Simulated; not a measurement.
# A low-energy model for RuCl2 (1T sheet): bands, U and J

Aim: U, U′ and J for the Ru eg shell of RuCl2 (1T sheet).

Method: non-magnetic LDA, then constrained RPA, plane waves, PAW.

### Step 1. Set-up

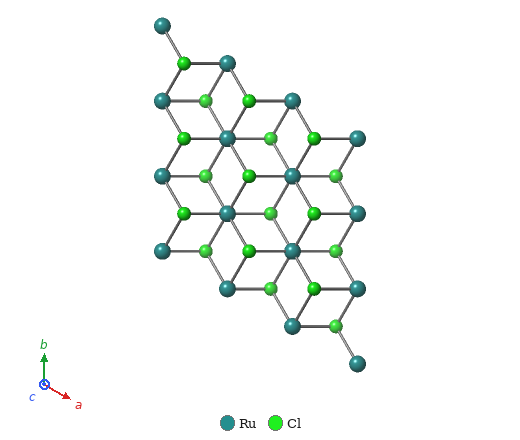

The starting structure, seen from above (ruthenium teal, chlorine green). 3×3×1 cells are drawn. Some periodic images of atoms are drawn too.

The cell holds 3 atoms: 1 Ru and 2 Cl. Cell: a = 3.515 Å, b = 3.515 Å, c = 30.112 Å, α = 90.0°, β = 90.0°, γ = 120.0°. Vacuum lies along c.

The structure was relaxed with LDA. The structure was generated from a model, not taken from a measurement. The runs that relaxed it are not among those shown. The program's search for lower electronic states was switched off, so nothing shows that the state found is the lowest. The default PAW set here is soft_2. Its files were made with PBE. The Coulomb interaction is cut off across the vacuum.

### Step 2. LDA bands and orbital weights

This step: DFT, LDA, plane waves, PAW.

input.yaml reads:

```yaml
crystal:
  lattice:
    - [0.0, 2.48539647, 2.48539647]
    - [2.48539647, -2.48539647, 0.0]
    - [17.38503569, 17.38503569, -17.38503569]
  atoms:
    - { symbol: Ru, position: [0.0, 0.0, 0.3180797022] }
    - { symbol: Cl, position: [0.3333333333, 0.6666666667, 0.3575110389] }
    - { symbol: Cl, position: [0.6666666667, 0.3333333333, 0.2786483655] }
  periodic: [true, true, false]
kpoints:
  mp_grid: { grid: [12, 12, 1] }
  band_path:
    path:
      - [0.0, 0.0, 0.0]
      - [0.5, 0.0, 0.0]
      - [0.33333333, 0.33333333, 0.0]
      - [0.0, 0.0, 0.0]
    npoints: 10
hamiltonian:
  xc: lda
scf:
  occupations: { method: gaussian, width: 0.08 }
  n_extra_bands: 19
  max_iter: 150
  lower_state_search: "off"
output:
  eigenvalues: true
  forces: true
  stress: true
  fatbands: true
  write_density: true
  write_potential: true
  elf: true
  volumetric_format: npy
```

On the command line:

```bash
> dft run input.yaml --threads 4 --pin off --max-ram 14745MiB --backend cpu --events-out ev --progress --plain --runs-dir out
```

Numbers of over 12 decimals in the logs are rounded to 6 here.

What it wrote:

```text
scf.n_extra_bands = 19 over 15 filled bands (N_el = 30.0): the run solves 34 bands
Engine: dft, aarch64-unknown-linux-gnu
Pseudopotentials: kind: paw
Pseudopotential: Ru, paw, valence charge 16, recommended cutoff 420 eV (normal), Ru.paw
Pseudopotential: Cl, paw, valence charge 7, recommended cutoff 420 eV (normal), Cl.paw
Functional definition: SPW92
  exchange = slater_x
  correlation = pw_c
Crystal: 3 atoms, lattice volume = 322.172 Å³
Basis set: ecut = 420 eV, 6239 PW (Γ)
Bands: 34, of which v1, the nominal top of the filled ones, is band 15 counted from 1 (14 counted from 0)
Symmetry: 12 space group operations
Space group: P-3m1 (ITA 164), of the structure as read, at distance tolerance 6.9e-5 Å
k-points: 19 of 144
Non-local potential: Ru, projectors of the file, l = 0: 3, l = 1: 2, l = 2: 2, l = 3: 1
Non-local potential: Cl, projectors of the file, l = 0: 2, l = 1: 2, l = 2: 2
PAW form: soft (Blöchl's): semilocal exchange-correlation on the pseudo side does not see the compensation charge
PAW frozen core: Ru, regenerated for the run's functional, and the local potential with it (the file was generated under x = pbe(κ = 0.804, μ = 0.219515), c = pbe(β = 0.066725))
PAW frozen core: Cl, regenerated for the run's functional, and the local potential with it (the file was generated under x = pbe(κ = 0.804, μ = 0.219515), c = pbe(β = 0.066725))
PAW one-centre angular grid: Ru, 590 points (default); XC on 64 Gauss nodes
PAW one-centre angular grid: Cl, 110 points (default); XC on 64 Gauss nodes
Initial density: superposition of atomic densities (neutral atoms: chi_scale 0, normalization atom), corrected by the library's trained network
Initial wavefunctions: pseudopotential atomic-orbital guess
Functional: x = slater, c = lda
SCF iter   1: F=—  HF=-7847.272282 eV  |F-HF|=—  |Δ(HF+E_count)|=         —  Δρ=4.26e-3  dr2=3.44e-2  ethr=1.77e-3  ⟨swp⟩=10.6  Hψ=4907  notcnv=0  defer=154
preconditioner: auto → none  [insulator: Δε(μ)=1.145 eV  Ē_g=14.324 eV  σ=0.080 eV  W_gap=1.00  n_scr=16 (ndim 8)  ℏωp=9.7 eV  f_vac=0.803  D(μ)=0.00/eV (n_scr^D=0)  ε∞_Penn≈1.5]
SCF iter   2: F=—  HF=-7847.263240 eV  |F-HF|=—  |Δ(HF+E_count)|=   9.04e-3  Δρ=1.72e-3  dr2=3.55e-3  ethr=1.15e-4  ⟨swp⟩=3.4  Hψ=1267  notcnv=0  defer=189
SCF iter   3: F=—  HF=-7847.263330 eV  |F-HF|=—  |Δ(HF+E_count)|=   8.92e-5  Δρ=6.47e-4  dr2=9.81e-4  ethr=1.18e-5  ⟨swp⟩=3.3  Hψ=781  notcnv=0  defer=189
SCF iter   4: F=—  HF=-7847.263549 eV  |F-HF|=—  |Δ(HF+E_count)|=   2.20e-4  Δρ=4.43e-4  dr2=1.17e-3  ethr=3.27e-6  ⟨swp⟩=2.8  Hψ=722  notcnv=0  defer=189
SCF iter   5: F=—  HF=-7847.263351 eV  |F-HF|=—  |Δ(HF+E_count)|=   1.98e-4  Δρ=7.43e-5  dr2=9.08e-6  ethr=3.27e-6  ⟨swp⟩=3.1  Hψ=657  notcnv=0  defer=189
SCF iter   6: F=—  HF=-7847.263471 eV  |F-HF|=—  |Δ(HF+E_count)|=   1.20e-4  Δρ=1.82e-5  dr2=4.91e-7  ethr=3.03e-8  ⟨swp⟩=3.5  Hψ=1058  notcnv=0  defer=247
SCF iter   7: F=-7847.263472 eV  HF=-7847.263472 eV  |F-HF|=2.58e-8  |Δ(HF+E_count)|=   1.16e-6  Δρ=4.07e-6  dr2=2.74e-8  ethr=3.33e-10  ⟨swp⟩=33.1  Hψ=8454  notcnv=0
SCF 1 converged in 7 iterations: F = -7847.263472 eV  dr2 = 2.74e-8
  greatest PAW one-centre occupation: 1.000 electrons in one spin orbital (limit 2), on the Ru atom at site 0 (counted from 0), in its partial waves of l = 0
NSCF: frozen V_eff on 31 k-points
WARN: The output density's exchange-correlation potential varies sharply where the density is thin. Do not read a vacuum level from v_tot or v_xc, or from such a field of the output density. On a cell that repeats whose density bears no net charge and no dipole along the vacuum's axis use v_es (v_loc + v_h of the components); under efield.dipole_correction with no amplitude use v_es + v_field, which holds any externa [...]
SCF converged after 7 iterations
Free energy (F): -7847.263472 eV
Harris-Foulkes:  -7847.263472 eV  (|F-HF|=2.58e-8)
Internal energy: -7847.263472 eV  (E = F + TS)
E sigma→0 (E₀):  -7847.263472 eV
Fermi energy:    -4.440841 eV
--- Per-component energies (eV) ---
  E_band       = -685.343662
  E_kinetic    = 841.825424
  E_local      = -51281.316687  (includes V_loc(G=0)·N_el)
  E_nonlocal   = 413.254078
  E_hartree    = 25022.895541
  E_xc         = -400.767020
  E_vxc        = -481.087737  (∫ρ·V_xc dr)
  E_paw        = -4593.760711  (= ΣΔE_a)
  E_vpaw       = -223.806926  (= ΣTr[D̂ρ^β])
  E_aug_tail   = -0.000042  (compensation charges beyond the density's cutoff)
  E_ewald      = 22149.653277
  E_core_change = 0.952668  (= ΣΔE_core)
  E_smearing   = -0.000000  (= −TS)
  E_closure    = 0.000000  (closes the sum)
  Σ components = -7847.263472   (vs F -7847.263472, Δ=0.00e0)
--- Forces (eV/Å), atoms counted from 1 ---
  atom   1  Ru    -0.00000000     0.00000000     0.00000000
  atom   2  Cl    -0.00224474    -0.00224474     0.00224474
  atom   3  Cl     0.00224474     0.00224474    -0.00224474
  max |Σ_I F_I| component: 4.77e-18 eV/Å
--- 2D stress c σ (N/m, compression-positive) ---
       -0.006890       0.003445      -0.003445
        0.003445      -0.006890      -0.003445
       -0.003445      -0.003445      -0.006890
  P = ½ c Tr σ = -0.0103 N/m
--- Band table (eV; the first three rows and the last of 19) ---
  k-point 0: bands = [... 11 lower, -8.5964, -6.5424, -6.5424, -5.1432, -3.0114, -3.0114, -1.2157 (-1.2157°), -0.4740 (-0.4755°), ... 15 higher]
  k-point 1: bands = [... 11 lower, -8.7385, -6.4339, -6.3516, -5.1041, -3.2832, -3.0872, -1.0158 (-1.0159°), -0.3380 (-0.3399°), ... 15 higher]
  k-point 2: bands = [... 11 lower, -8.5477, -6.3130, -5.9665, -5.0373, -3.7205, -3.2420, -0.5065 (-0.5066°), -0.0211 (-0.0228°), ... 15 higher]
  k-point 18: bands = [... 11 lower, -9.8587, -6.0887, -5.3004, -5.3004, -3.4650, -3.4650, 2.3886, 2.7202, ... 15 higher]
  ° read free of the cell's end (the report's vacuum.weakly_bound_levels)
  °? not known for the slab's own: over its row's bound_up_to_ev there, or no deeper under its free states than its continued_xc_part_ev in size
```

The job ended after 8.7 s (4 threads of Arm Neoverse V1, shared host; peak memory 0.66 GiB; 33 s of CPU time).

This step gave:

```yaml
filled_bands: 15
gap: 1.175 eV
valence_top_at: k = (0.200, 0.000, 0.000)
conduction_bottom_at: k = (0.000, 0.250, 0.000)
least_direct_gap: 1.196 eV
```

The gap is indirect, with the least direct gap 0.02 eV higher.

Electronic bands along the path, in eV, zero at the Fermi level:

| point | band 12 | band 13 | band 14 | band 15 | band 16 | band 17 | band 18 | band 19 |
| --- | --- | --- | --- | --- | --- | --- | --- | --- |
| Γ | -4.16 | -2.10 | -2.10 | -0.70 | 1.43 | 1.43 | 3.23 | 3.97 |
| M | -4.89 | -1.94 | -1.14 | -1.00 | 1.40 | 1.50 | 4.91 | 5.12 |
| K | -5.42 | -1.65 | -0.86 | -0.86 | 0.98 | 0.98 | 6.83 | 7.16 |
| Γ | -4.16 | -2.10 | -2.10 | -0.70 | 1.43 | 1.43 | 3.23 | 3.97 |

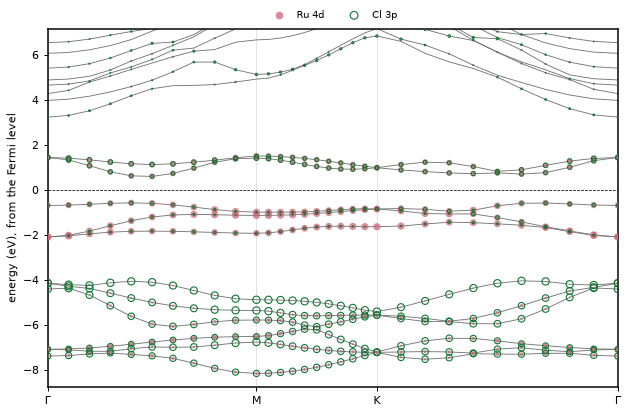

Electronic bands along the path; dots are coloured as in the legend, and their area grows with the weight.

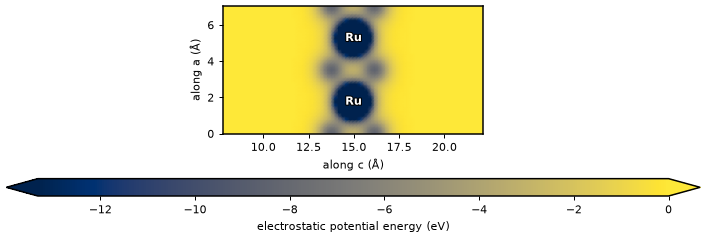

Electrostatic potential energy in the ca plane at fractional y = 0.000, with atoms of Ru within 0.2 Å of it. With pseudopotentials it is smooth inside the atoms' cores, unlike the true potential. The map starts off the cell's origin, so that atoms lie inside it. The far vacuum is left out of the map.

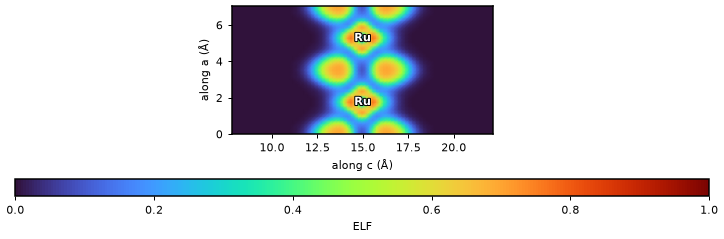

ELF in the ca plane at fractional y = 0.000, with atoms of Ru within 0.2 Å of it. It is the smooth field of the valence electrons, not physical close to the nuclei. The map starts off the cell's origin, so that atoms lie inside it. The far vacuum is left out of the map.

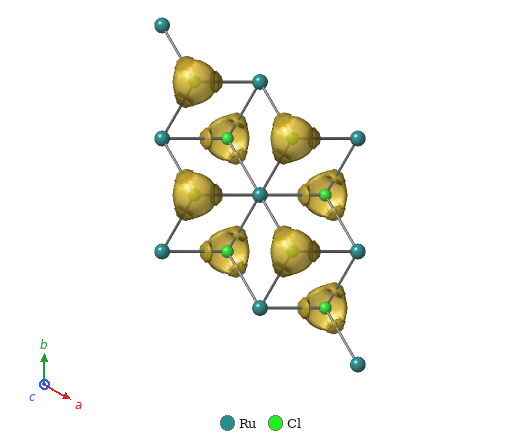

Surface of ELF = 0.85. 2×2×1 cells are drawn.

### Step 3. Constrained RPA: Ru eg, bands c1 to c2, 6×6×1 mesh, medium accuracy

Constrained RPA screens the interaction with every transition except those inside the target bands, which a later many-body model would treat itself.

This step: constrained RPA on LDA, plane waves, PAW.

input.yaml, the sections that differ from step 2:

```yaml
kpoints:
  mp_grid: { grid: [12, 12, 1] }
output:
  crpa:
    kmesh: [6, 6, 1]
    target_bands: [c1, c2]
    projections: [{ species: Ru, l: d, shell: 4, orbitals: [dz2, dx2-y2] }]
  local_orbitals:
    kmesh: [12, 12, 1]
    orbitals: [{ species: Ru, l: d, shell: 4, orbitals: [dz2, dx2-y2] }]
    window: { bands: [c1, c2] }
    seedname: lo
# crystal, hamiltonian, scf: as in step 2
```

What it wrote:

```text
[...]
Crystal: 3 atoms, lattice volume = 322.172 Å³
Basis set: ecut = 420 eV, 6239 PW (Γ)
Bands: 34, of which v1, the nominal top of the filled ones, is band 15 counted from 1 (14 counted from 0)
Symmetry: 12 space group operations
[...]
k-points: 19 of 144
[...]
SCF iter   1: F=—  HF=-7847.272398 eV  |F-HF|=—  |Δ(HF+E_count)|=         —  Δρ=4.26e-3  dr2=3.44e-2  ethr=1.77e-3  ⟨swp⟩=10.6  Hψ=4907  notcnv=0  defer=154
[...]
SCF iter   7: F=-7847.263472 eV  HF=-7847.263472 eV  |F-HF|=2.70e-8  |Δ(HF+E_count)|=   1.16e-6  Δρ=3.99e-6  dr2=2.58e-8  ethr=3.33e-10  ⟨swp⟩=21.7  Hψ=5773  notcnv=0
SCF 1 converged in 7 iterations: F = -7847.263472 eV  dr2 = 2.58e-8
[...]
NSCF: frozen V_eff on 22 k-points
[...]
cRPA screening: q 1/36
cRPA screening: q 2/36
cRPA screening: q 8/36 (q-point 3)
cRPA screening: q 14/36 (q-point 4)
cRPA screening: q 17/36 (q-point 8)
cRPA screening: q 23/36 (q-point 9)
cRPA screening: q 35/36 (q-point 15)
SCF converged after 7 iterations
Free energy (F): -7847.263472 eV
[...]
Internal energy: -7847.263472 eV  (E = F + TS)
E sigma→0 (E₀):  -7847.263472 eV
Fermi energy:    -4.440842 eV
[...]
--- Band table (eV; the first three rows and the last of 19) ---
  k-point 0: bands = [... 11 lower, -8.5964, -6.5424, -6.5424, -5.1432, -3.0114, -3.0114, -1.2157 (-1.2157°), -0.4740 (-0.4755°), ... 15 higher]
  k-point 1: bands = [... 11 lower, -8.7385, -6.4339, -6.3516, -5.1041, -3.2832, -3.0872, -1.0158 (-1.0159°), -0.3380 (-0.3399°), ... 15 higher]
  k-point 2: bands = [... 11 lower, -8.5477, -6.3130, -5.9665, -5.0373, -3.7205, -3.2420, -0.5065 (-0.5066°), -0.0211 (-0.0228°), ... 15 higher]
  k-point 18: bands = [... 11 lower, -9.8587, -6.0887, -5.3004, -5.3004, -3.4650, -3.4650, 2.3886, 2.7202, ... 15 higher]
  ° read free of the cell's end (the report's vacuum.weakly_bound_levels)
[...]
--- cRPA (band scheme, projected local orbitals): target bands 16..17 (1-based), 2 Wannier function(s), 6×6×1 mesh, 34 bands' worth read of 39 solved, ecut_chi 136.0 eV, v(q+G=0) probe_charge, pair densities all_electron ---
  χ-basis size per q: N_G = 1150..1180
  window electrons = 0.0000, filled by tetrahedron_uncorrected; constrained ε̄⁻¹(q = 0, 0) head = 0.587035; min gauge Gram eig = 0.4820
  Kanamori averages over each shell's own Wannier functions (sites counted from 0, functions from 1):
    Site 0, 4D, 2 of 5 d orbitals (Wannier functions 1, 2; wannier90's mr 1, 4):
      screened: U = 2.4255 eV, U' = 1.8952 eV, J = 0.2651 eV
      screened, to within: U = 9.1e-3 eV, U' = 9.1e-3 eV, J = 4.0e-4 eV
      bare: V = 10.0552 eV, V' = 9.1589 eV, J = 0.4482 eV
  Hermiticity witness max|P − P†| over intra, direct and exchange elements: 5.33e-15 eV (screened), 6.76e-18 eV (bare)
  Reality witness max|Im| over intra, direct and exchange elements: 6.80e-17 eV (screened), 3.38e-18 eV (bare)
```

Run time: 72 s. Hardware: 4 threads; peak memory 1.7 GiB; 4.5 min of CPU time.

This step gave:

- U: 2.426 eV
- U prime (inter-orbital): 1.895 eV
- J: 0.2651 eV
- bare V: 10.06 eV
- bare J: 0.4482 eV
- stated bound on U: 0.009005 eV
- U over bare V: 0.2412
- electrons in the window: 0
- head of the constrained inverse dielectric matrix: 0.5870
- least eigenvalue of the projection's overlap: 0.4820
- target functions: 2
- bands in the sums: 34
- r.m.s. miss of the model bands: 3.03e-4 eV
- width of the target bands: 0.9075 eV
- weight of the projected orbitals in the window: 0.6020

On the Ru eg shell, screening brings the on-site interaction from 10.1 eV down to U = 2.43 eV.

Kanamori averages over each shell's functions. Crpa shells, by row:

| site | element | shell | orbitals | U (eV) | U' (eV) | J (eV) | bare V (eV) | bare V' (eV) | bare J (eV) | bound on U (eV) |
| --- | --- | --- | --- | --- | --- | --- | --- | --- | --- | --- |
| 1 | Ru | 4D | 2 | 2.425 | 1.895 | 0.2651 | 10.06 | 9.159 | 0.4482 | 0.009005 |

Density-density elements U_iijj, eV. U matrix, by row:

| orbital | Ru1 dz2 | Ru1 dx2-y2 |
| --- | --- | --- |
| Ru1 dz2 | 2.426 | 1.895 |
| Ru1 dx2-y2 | 1.895 | 2.426 |

Exchange elements U_ijji, eV. J matrix, by row:

| orbital | Ru1 dz2 | Ru1 dx2-y2 |
| --- | --- | --- |
| Ru1 dz2 | - | 0.265 |
| Ru1 dx2-y2 | 0.265 | - |

Projected local orbitals of the target window. Electronic bands along the path, in eV, zero at the Fermi level; # counts the bands kept:

| point | #1 | #2 |
| --- | --- | --- |
| Γ | 1.43 | 1.43 |
| M | 1.40 | 1.50 |
| K | 0.98 | 0.98 |
| Γ | 1.43 | 1.43 |

The same for Kohn-Sham, solved directly:

| point | #1 | #2 |
| --- | --- | --- |
| Γ | 1.43 | 1.43 |
| M | 1.40 | 1.50 |
| K | 0.98 | 0.98 |
| Γ | 1.43 | 1.43 |

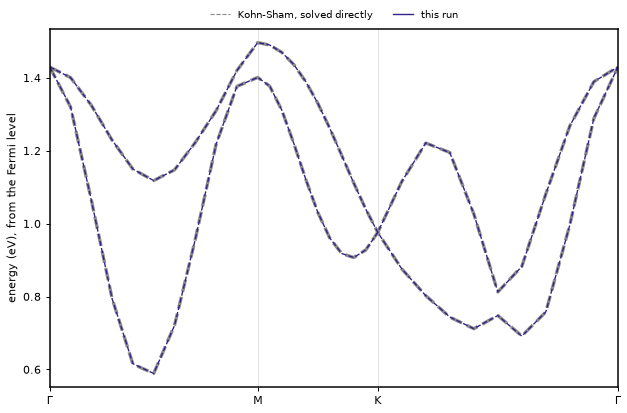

Electronic bands along the path; dashed: Kohn-Sham, solved directly.

Onsite levels, by row:

| orbital | level less Fermi level (eV) |
| --- | --- |
| Ru1 dz2 | 1.045 |
| Ru1 dx2-y2 | 1.045 |

Largest distinct elements between sites. Hoppings, by row:

| from | to | cell | distance (Å) | t (eV) |
| --- | --- | --- | --- | --- |
| Ru1 dx2-y2 | Ru1 dx2-y2 | 0 -2 0 | 7.03 | 0.1286 |
| Ru1 dz2 | Ru1 dz2 | -2 0 0 | 7.03 | 0.0975 |
| Ru1 dz2 | Ru1 dx2-y2 | -2 -2 0 | 7.03 | -0.0539 |
| Ru1 dx2-y2 | Ru1 dx2-y2 | -2 -2 0 | 7.03 | 0.0353 |
| Ru1 dx2-y2 | Ru1 dx2-y2 | 0 1 0 | 3.515 | -0.031 |
| Ru1 dz2 | Ru1 dz2 | -1 0 0 | 3.515 | -0.027 |
| Ru1 dx2-y2 | Ru1 dx2-y2 | 1 1 0 | 3.515 | -0.0189 |
| Ru1 dz2 | Ru1 dz2 | 2 1 0 | 6.088 | 0.0175 |
| Ru1 dz2 | Ru1 dz2 | 0 -1 0 | 3.515 | -0.0149 |
| Ru1 dx2-y2 | Ru1 dx2-y2 | 1 -1 0 | 6.088 | 0.0149 |
| Ru1 dx2-y2 | Ru1 dx2-y2 | 0 -3 0 | 10.54 | 0.0099 |
| Ru1 dz2 | Ru1 dz2 | -1 -2 0 | 6.088 | 0.0096 |

[end of part 1 of 2]

[Paths, hosts, dates, memory and timing lines, banners, echoed tables and standing remarks are left out of the program output.]

[Logs are printed without paths, hosts, clocks, repeated set-up lines and the standing remarks that a program may print on its own settings, such as how far it seeks lower states.]

[Runs of the session that timed out or met a known fault of the program may be left out.]

[Hosts, paths, dates, database ids (printed as entryN), source tags and the programs' standing remarks are cut or masked in the printed files.]
